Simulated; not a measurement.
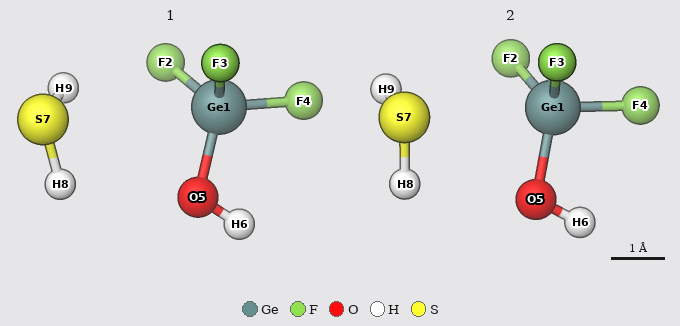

Two geometries of GeH3SOF3, drawn at one scale. One is the start of a relaxation, the other its converged end. Style: ball-and-stick. Shown face on.

Level of theory: RKS PBE-D4/def2-SVP. Settings: no spin polarisation; force threshold 0.03 eV/Å; at most 50 steps.

**Which one is relaxed?**

Structure 2 is the relaxed one. The run was meant to prepare an end point of a later path (reaction) calculation, from a guessed geometry; whether the relaxed structure still is that end point isn't judged here. The atom that moves furthest after the best rigid fit is S7 (0.41 Å). By element the largest moves are S 0.41 Å, H 0.33 Å, F 0.18 Å, Ge 0.12 Å, O 0.07 Å. Among the contacts that change: Ge1–S7 3.447 → 2.938 Å, Ge1–F2 1.710 → 1.741 Å, S7–H9 1.384 → 1.362 Å, Ge1–O5 1.764 → 1.776 Å. Among the angles between lasting bonds that change: F4–Ge1–O5 107.1° → 101.4°, F2–Ge1–O5 112.1° → 117.0°, F2–Ge1–F4 106.0° → 101.9°. After 8 accepted moves (9 points after the start) the energy has fallen by 2.19 kcal/mol. The largest force component goes from 0.85 to 0.025 eV/Å. The line search rejected the trial step at point 5 of the run, counted from 0. The run took 13 s on 4 threads of AMD EPYC 7B13 (Zen 3), with other jobs on the host, peak memory 0.2 GiB.
